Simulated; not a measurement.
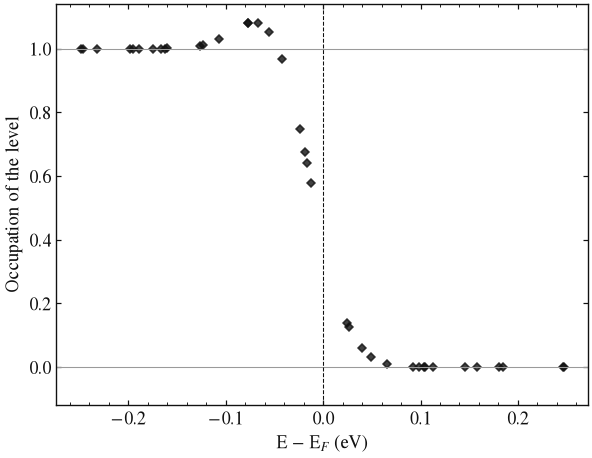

Occupations of the one-electron levels of the k mesh against their energy, from a run on YPb, space group Imma, 8 atoms in the cell, with the program.

Question: Name the smearing function and its width.

Answer: cold (Marzari-Vanderbilt) smearing with a width of 0.05 eV. The occupations overshoot 1 below the Fermi level (up to 1.08) but never turn negative, and they are not symmetric about it.

Time and hardware: the run behind this (8 atoms in its input) took 2.2 min of wall time on one thread of Arm Neoverse V1. The host was shared, and the program was a development build.
